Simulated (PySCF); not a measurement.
```xyz
15

C    -2.0468   -0.6480    0.6161
S    -1.2858    0.6114   -0.3948
O    -1.5832    0.2887   -1.7871
O    -1.6357    1.9061    0.1824
C     0.4481    0.3632   -0.1444
C     1.2271   -0.5972   -0.8500
C     2.5373   -0.5547   -0.4591
S     2.8112    0.6503    0.7391
C     1.1676    1.1180    0.7455
H    -1.7218   -1.6367    0.2696
H    -3.1277   -0.5233    0.4640
H    -1.7805   -0.4779    1.6661
H     0.8259   -1.2587   -1.6180
H     3.3671   -1.1590   -0.8241
H     0.7927    1.9259    1.3727
```

Geometry: PBE0-D3(BJ)/def2-SVP.

These are results of PySCF, wB97X-D/pcSseg-1, SCF density, in a chloroform solvent model, non-relativistic, not measurements.

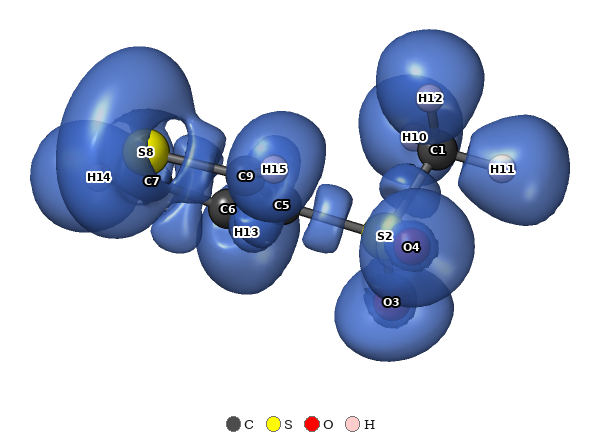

C₅H₆O₂S₂. Isosurface of the electron localisation function at 0.75 (blue), seen from one side. Core shells and regions of very low density are left out.

> Identify the bonds, lone pairs and shells in this picture.

The ELF exceeds this value in three regions between bonded C–C atoms (shared pairs), two regions between bonded C–S atoms (shared pairs), six regions around hydrogen nuclei, two regions on O in which the atom's valence shell and bonds are merged and one region on S in which the atom's valence shell and bonds are merged. Profiles from the grid: C–C (1.37 Å): the ELF peaks at about 0.95 between the atoms: a covalent bond. S–O (1.46 Å): the ELF peaks at about 0.80 between the atoms; a short, strongly polar bond.

The wB97X-D/pcSseg-1 NMR shielding run behind this (15 atoms in its input) took 48 s (wall time) on one thread of Arm Neoverse V2, with a peak memory of 1.1 GiB. The host was shared with other jobs.
